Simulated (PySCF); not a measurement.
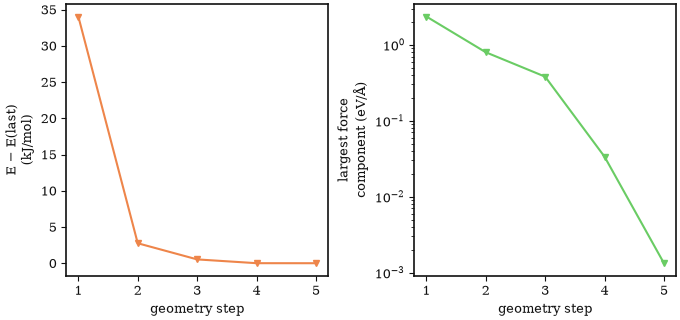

History of a geometry optimisation. The run: CI2 molecule, by PySCF 2.14.0, RKS-based PBE0, C def2-SVP, I def2-SVP with ECP28; non-relativistic Hamiltonian with scalar-relativistic core potentials; density fitting. The start has point group D∞h, which is kept. A held symmetry can leave a saddle point.

The optimisation met its thresholds at geometry 5, counting the start as the first. The energy fell by about 34 kJ/mol from the first step to the last. The largest force component goes from about 2.4 eV/Å at the start to 1.3 × 10⁻³ eV/Å at the end.

Time and hardware: the PySCF run behind this (3 atoms in its input) needed 3.7 s of wall time on 4 threads (processor not recorded).
